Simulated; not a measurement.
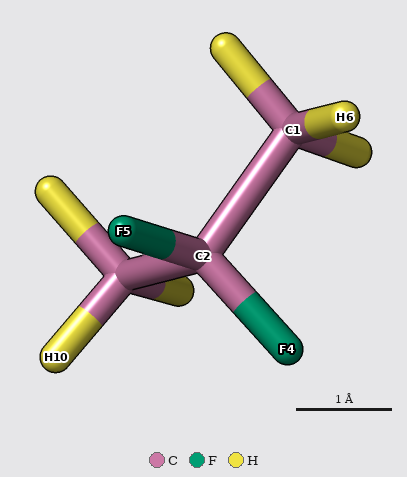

The starting structure (stick view, seen at a tilt; atoms are numbered from 1 in the order of the input).

Run report: C3H6F2, geometry relaxation

- system: C3H6F2, SMILES CC(C)(F)F
- method: B3LYP/6-31G*, RKS

The atoms were displaced at random from an optimised geometry. Figures and captions count atoms from 1; the log counts them from 0 in places.

## The program's output
```
The last accepted step is kept in runs//last_step.txt (removed where the run ends without a failure and the disk answers)
Functional definition: B3LYP
  name "B3LYP"
  parameter a0 = 0.2
  parameter ax = 0.72
  parameter ac = 0.81
  exchange = (1 - a0 - ax)*slater_x + ax*b88_x + a0*exact_x
  correlation = (1 - ac)*vwn_rpa_c + ac*lyp_c
967 factors; integrals over basis functions are off by at most 5.4e-4 eV
mean field evaluation 1: about -8636.1841 eV, gradient 5.2e1 eV
mean field evaluation 2: about -8634.4220 eV, gradient 5.7e1 eV
mean field evaluation 4: about -8641.8051 eV, gradient 1.2e0 eV
mean field evaluation 8: about -8641.8276 eV, gradient 2.8e-2 eV
mean field -8641.82764421 eV, -317.5813082836 hartree, gradient 4.3e-6 eV, S^2 0.000000; 0 other end points of the search recorded, 0 dependent functions left out
the calculation of the forces begins
reference -8641.82780804 eV, -317.5813143041 hartree; 21, 21 occupied and 66, 66 virtual orbitals, 967 factors
relax step   1: F+E_penalty+E_count = -8641.82764421 eV  Δ(F+E_penalty+E_count) = +0.000e0 eV  max|allowed force component| = 6.159e0 eV/Å  Δτ_max = 0.0000 Å  (24 SCF iters, accepted)
these checks for a lower state are left out or cut short: starts, cluster_reference, orbital_swaps, neighbouring_geometries, increment
967 factors; integrals over basis functions are off by at most 4.3e-4 eV
mean field evaluation 16: about -8642.5249 eV, gradient 9.4e0 eV
mean field -8642.86830601 eV, -317.6195518993 hartree, gradient 1.2e-5 eV, S^2 0.000000; 0 other end points of the search recorded, 0 dependent functions left out
the calculation of the forces begins
reference -8642.86846530 eV, -317.6195577531 hartree; 21, 21 occupied and 66, 66 virtual orbitals, 967 factors
relax step   2: F+E_penalty+E_count = -8642.86830601 eV  Δ(F+E_penalty+E_count) = -1.041e0 eV  max|allowed force component| = 2.273e0 eV/Å  Δτ_max = 0.1021 Å  (27 SCF iters, accepted)
these checks for a lower state are left out or cut short: starts, cluster_reference, orbital_swaps, neighbouring_geometries, increment
967 factors; integrals over basis functions are off by at most 4.2e-4 eV
mean field -8643.04903119 eV, -317.6261934272 hartree, gradient 8.7e-6 eV, S^2 0.000000; 0 other end points of the search recorded, 0 dependent functions left out
the calculation of the forces begins
reference -8643.04918908 eV, -317.6261992296 hartree; 21, 21 occupied and 66, 66 virtual orbitals, 967 factors
relax step   3: F+E_penalty+E_count = -8643.04903119 eV  Δ(F+E_penalty+E_count) = -1.807e-1 eV  max|allowed force component| = 1.821e-1 eV/Å  Δτ_max = 0.0660 Å  (27 SCF iters, accepted)
these checks for a lower state are left out or cut short: starts, cluster_reference, orbital_swaps, neighbouring_geometries, increment
967 factors; integrals over basis functions are off by at most 4.1e-4 eV
mean field evaluation 32: about -8643.0478 eV, gradient 8.5e-2 eV
mean field -8643.04786836 eV, -317.6261506939 hartree, gradient 7.5e-5 eV, S^2 0.000000; 0 other end points of the search recorded, 0 dependent functions left out
the calculation of the forces begins
reference -8643.04802627 eV, -317.6261564970 hartree; 21, 21 occupied and 66, 66 virtual orbitals, 967 factors
relax step   4: F+E_penalty+E_count = -8643.04786836 eV  Δ(F+E_penalty+E_count) = +1.163e-3 eV  max|allowed force component| = 2.404e-1 eV/Å  Δτ_max = 0.0315 Å  (24 SCF iters, rejected (line search))
these checks for a lower state are left out or cut short: starts, cluster_reference, orbital_swaps, neighbouring_geometries, increment
967 factors; integrals over basis functions are off by at most 4.2e-4 eV
mean field -8643.05249554 eV, -317.6263207399 hartree, gradient 1.0e-5 eV, S^2 0.000000; 0 other end points of the search recorded, 0 dependent functions left out
the calculation of the forces begins
reference -8643.05265331 eV, -317.6263265378 hartree; 21, 21 occupied and 66, 66 virtual orbitals, 967 factors
relax step   5: F+E_penalty+E_count = -8643.05249554 eV  Δ(F+E_penalty+E_count) = -3.464e-3 eV  max|allowed force component| = 3.411e-2 eV/Å  Δτ_max = 0.0153 Å  (22 SCF iters, accepted)
these checks for a lower state are left out or cut short: starts, cluster_reference, orbital_swaps, neighbouring_geometries, increment
967 factors; integrals over basis functions are off by at most 4.2e-4 eV
mean field -8643.05302677 eV, -317.6263402620 hartree, gradient 1.5e-5 eV, S^2 0.000000; 0 other end points of the search recorded, 0 dependent functions left out
the calculation of the forces begins
reference -8643.05318444 eV, -317.6263460564 hartree; 21, 21 occupied and 66, 66 virtual orbitals, 967 factors
relax step   6: F+E_penalty+E_count = -8643.05302677 eV  Δ(F+E_penalty+E_count) = -5.312e-4 eV  max|allowed force component| = 1.452e-2 eV/Å  Δτ_max = 0.0107 Å  (21 SCF iters, accepted)
```

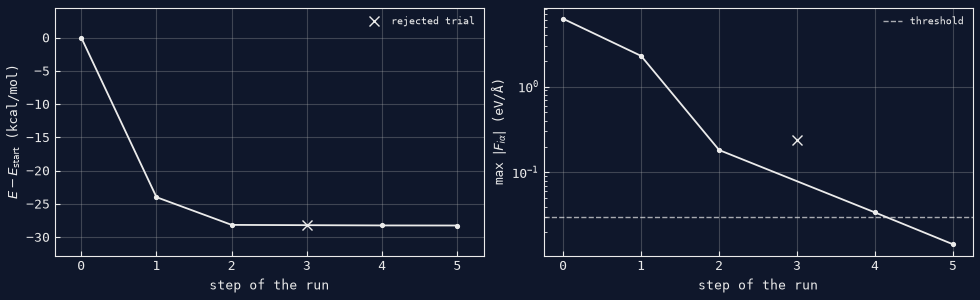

Progress of the relaxation, step by step (the first geometry is step 0 here and step 1 in the log).

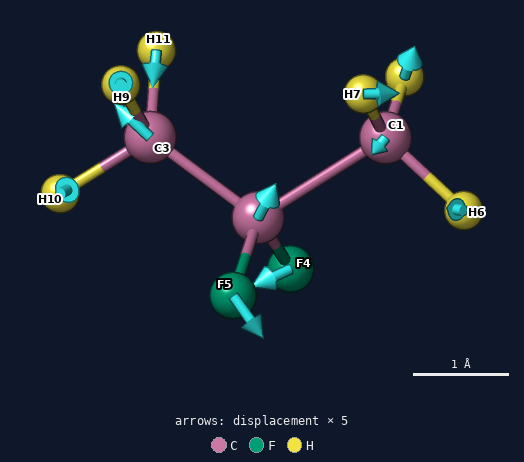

The starting structure with the displacements as teal arrows, magnified 5 times (ball-and-stick view, seen at a tilt). The two geometries are laid on each other by the best rigid fit. The largest move after the best rigid fit is that of F5, 0.11 Å. Largest moves by element: F 0.11 Å, C 0.11 Å, H 0.10 Å. Distances before and after: C1–C2 1.640 → 1.516 Å, C3–H11 1.207 → 1.094 Å, C2–C3 1.418 → 1.515 Å, C2–F5 1.310 → 1.381 Å. Among the angles that change: F4–C2–F5 117.5° → 106.2°, H9–C3–H10 99.8° → 109.0°, H7–C1–H8 118.2° → 109.0°. The energy falls by 28.3 kcal/mol in 5 geometry steps. The largest force component goes from 6.2 to 0.015 eV/Å. The line search rejected the trial step at point 3 (counted from 0) and went back. (Atoms are counted from 1 in the order of the input.)

```
967 factors; integrals over basis functions are off by at most 4.2e-4 eV
mean field -8643.05302677 eV, -317.6263402620 hartree, gradient 1.5e-5 eV, S^2 0.000000; 1 other end points of the search recorded, 0 dependent functions left out
the calculation of the forces begins
reference -8643.05318444 eV, -317.6263460564 hartree; 21, 21 occupied and 66, 66 virtual orbitals, 967 factors
Total energy: -8643.05318444 eV, -317.6263460564 hartree
Atom 0 at    -1.182038     0.445358     0.379839 Å, force    -0.001489    -0.002866     0.002138 eV/Å
Atom 1 at     0.138549     0.370099    -0.359880 Å, force    -0.001244     0.014518    -0.007640 eV/Å
Atom 2 at     1.017376    -0.827187    -0.059356 Å, force    -0.001398    -0.008787     0.006074 eV/Å
Atom 3 at    -0.120688     0.391898    -1.716195 Å, force     0.008181     0.006880     0.006568 eV/Å
Atom 4 at     0.857349     1.517264    -0.086525 Å, force    -0.004159    -0.005913    -0.007358 eV/Å
Atom 5 at    -1.705795     1.358168     0.082712 Å, force    -0.002984    -0.005292     0.001347 eV/Å
Atom 6 at    -1.014066     0.467405     1.460279 Å, force     0.003392     0.003440     0.000421 eV/Å
Atom 7 at    -1.805627    -0.418694     0.133726 Å, force     0.001118    -0.002179     0.000620 eV/Å
Atom 8 at     1.286031    -0.845626     1.000683 Å, force    -0.000285     0.001268    -0.001494 eV/Å
Atom 9 at     1.930843    -0.758527    -0.656461 Å, force     0.000036    -0.003401     0.001258 eV/Å
Atom 10 at     0.496740    -1.755500    -0.311077 Å, force    -0.001167     0.002332    -0.001934 eV/Å
Dipole moment:    -0.118670    -0.302044     0.279782 e Å
```

## Trajectory as extended XYZ (Å, eV, eV/Å), 6 frames, from step=1 to step=6
```
11
Properties=species:S:1:pos:R:3:forces:R:3 step=1 energy=-8641.82764
C    -1.2245    0.4216    0.3910    2.5908   2.4039  -0.4378
C     0.1849    0.3872   -0.4476   -5.4240  -0.7186   2.9934
C     0.9658   -0.7449   -0.1024    3.2712  -6.1592   2.2093
F    -0.2191    0.3741   -1.7259    0.7082   0.7150  -1.6322
F     0.8882    1.4162   -0.0457    1.3810   3.2314  -0.5619
H    -1.7290    1.3990    0.1206    0.3799  -1.0756   0.2935
H    -0.9381    0.4472    1.4706   -0.6598  -0.3493  -0.6917
H    -1.7791   -0.4068    0.0419   -0.9506  -1.0166   0.1190
H     1.3039   -0.8041    1.0534   -1.1967   0.5329  -2.4293
H     1.9848   -0.7193   -0.6013   -1.1603  -0.1590   0.0536
H     0.4609   -1.8256   -0.2870    1.0603   2.5951   0.0841
11
Properties=species:S:1:pos:R:3:forces:R:3 step=2 energy=-8642.86831
C    -1.2128    0.4395    0.3985    1.2940   0.7589  -0.5108
C     0.1621    0.3725   -0.3880   -2.1299  -0.4709   1.1867
C     1.0129   -0.7927   -0.0837    1.1002  -2.2734   0.8091
F    -0.1427    0.3684   -1.7176    0.1030   0.4128  -0.5574
F     0.8936    1.4637   -0.0758    0.2833   1.2159  -0.2268
H    -1.7183    1.3779    0.1073    0.1311  -0.3245   0.0484
H    -1.0358    0.4723    1.4863   -0.0574  -0.1812  -0.3258
H    -1.8298   -0.4040    0.1110   -0.1740  -0.2465   0.0753
H     1.2746   -0.8072    1.0103   -0.2102   0.0387  -0.9139
H     1.9655   -0.7683   -0.6575   -0.5115   0.2071   0.2436
H     0.5294   -1.7775   -0.3232    0.1713   0.8632   0.1716
11
Properties=species:S:1:pos:R:3:forces:R:3 step=3 energy=-8643.04903
C    -1.1842    0.4402    0.3850    0.0383   0.1574  -0.1354
C     0.1360    0.3676   -0.3583   -0.0239  -0.1821   0.1129
C     1.0164   -0.8309   -0.0561    0.0955   0.1081  -0.1177
F    -0.1254    0.3892   -1.7138    0.0001  -0.0075   0.0184
F     0.8534    1.5147   -0.0878    0.0023   0.0008   0.0133
H    -1.6821    1.3630    0.0746   -0.1118  -0.0159   0.0710
H    -1.0221    0.4671    1.4666    0.0071  -0.0227  -0.0328
H    -1.8189   -0.4131    0.1286    0.0300   0.0048   0.0268
H     1.2947   -0.8451    1.0021   -0.0348  -0.0143  -0.0240
H     1.9254   -0.7440   -0.6600    0.0000  -0.0728   0.0394
H     0.5054   -1.7641   -0.3131   -0.0028   0.0442   0.0282
11
Properties=species:S:1:pos:R:3:forces:R:3 step=4 energy=-8643.04787 accepted=F
C    -1.1885    0.4542    0.3770    0.0423  -0.2358   0.1386
C     0.1362    0.3611   -0.3516    0.0350   0.2404  -0.1712
C     1.0276   -0.8288   -0.0636   -0.1768  -0.0856   0.1429
F    -0.1245    0.3850   -1.7076    0.0206   0.0055  -0.0752
F     0.8538    1.5085   -0.0770    0.0521   0.0640  -0.0081
H    -1.7130    1.3665    0.0797    0.0679  -0.0090  -0.0382
H    -1.0225    0.4735    1.4577   -0.0212   0.0234   0.0235
H    -1.8105   -0.4114    0.1331   -0.0406   0.0010  -0.0004
H     1.2971   -0.8476    0.9962    0.0287  -0.0160   0.0013
H     1.9387   -0.7600   -0.6642   -0.0353   0.0453  -0.0070
H     0.5042   -1.7563   -0.3119    0.0273  -0.0331  -0.0062
11
Properties=species:S:1:pos:R:3:forces:R:3 step=5 energy=-8643.05250
C    -1.1839    0.4450    0.3811    0.0096   0.0127  -0.0157
C     0.1369    0.3667   -0.3578   -0.0048  -0.0047  -0.0008
C     1.0191   -0.8287   -0.0588    0.0006   0.0137  -0.0062
F    -0.1235    0.3884   -1.7139    0.0078   0.0009   0.0020
F     0.8551    1.5144   -0.0860    0.0038   0.0021  -0.0002
H    -1.6964    1.3627    0.0802   -0.0341  -0.0037   0.0173
H    -1.0196    0.4667    1.4622    0.0058  -0.0018  -0.0078
H    -1.8138   -0.4134    0.1310    0.0105  -0.0011   0.0057
H     1.2918   -0.8456    1.0002   -0.0064  -0.0045  -0.0016
H     1.9297   -0.7520   -0.6590    0.0127  -0.0203   0.0030
H     0.5033   -1.7594   -0.3115   -0.0055   0.0066   0.0042
11
Properties=species:S:1:pos:R:3:forces:R:3 step=6 energy=-8643.05303
C    -1.1820    0.4454    0.3798   -0.0015  -0.0029   0.0021
C     0.1385    0.3701   -0.3599   -0.0012   0.0145  -0.0076
C     1.0174   -0.8272   -0.0594   -0.0014  -0.0088   0.0061
F    -0.1207    0.3919   -1.7162    0.0082   0.0069   0.0066
F     0.8573    1.5173   -0.0865   -0.0042  -0.0059  -0.0074
H    -1.7058    1.3582    0.0827   -0.0030  -0.0053   0.0013
H    -1.0141    0.4674    1.4603    0.0034   0.0034   0.0004
H    -1.8056   -0.4187    0.1337    0.0011  -0.0022   0.0006
H     1.2860   -0.8456    1.0007   -0.0003   0.0013  -0.0015
H     1.9308   -0.7585   -0.6565    0.0000  -0.0034   0.0013
H     0.4967   -1.7555   -0.3111   -0.0012   0.0023  -0.0019
```

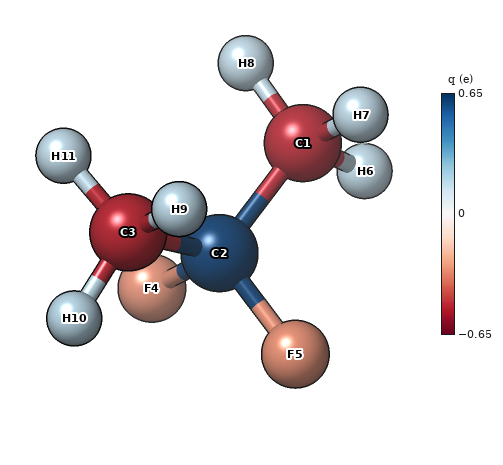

Mulliken charges, as the colour of each atom (ball-and-stick view, seen at a tilt; atoms are numbered from 1 in the order of the input; Mulliken charges depend strongly on the basis). By element: C −0.50 to +0.62, F −0.31 and H +0.16 to +0.17 e.

This output came from the following input.

## Input file
```yaml
crystal:
  periodic: [false, false, false]
  atoms:
    - {symbol: C, position_ang: [-1.224468, 0.421635, 0.391033]}
    - {symbol: C, position_ang: [0.184903, 0.387214, -0.447562]}
    - {symbol: C, position_ang: [0.965751, -0.744924, -0.102376]}
    - {symbol: F, position_ang: [-0.219058, 0.374109, -1.725902]}
    - {symbol: F, position_ang: [0.888242, 1.416167, -0.045703]}
    - {symbol: H, position_ang: [-1.728995, 1.399048, 0.120609]}
    - {symbol: H, position_ang: [-0.938124, 0.447176, 1.470594]}
    - {symbol: H, position_ang: [-1.779105, -0.406809, 0.041926]}
    - {symbol: H, position_ang: [1.303895, -0.804068, 1.053449]}
    - {symbol: H, position_ang: [1.984761, -0.719256, -0.601321]}
    - {symbol: H, position_ang: [0.460873, -1.825634, -0.287003]}
basis:
  gaussian: {orbitals: "6-31G*"}
relax: {f_tol: 0.03}
hamiltonian: {xc: {name: B3LYP}}
```

Run as:
```bash
dft run job.yaml --threads 1 --pin off --max-ram 3480MiB --events-out events.jsonl --progress --plain --runs-dir runs
```

## Summary

- outcome: converged
- total energy: −317.626346 hartree
- basis functions: 87
- largest force: 0.016 eV/Å
- SCF solution under orbital rotations: stable
- dipole moment: 2.06 D
- hardware: 1 thread of Arm Neoverse V2, 24 GiB of memory available, shared host
- wall time: 23 s
- peak memory: 0.17 GiB
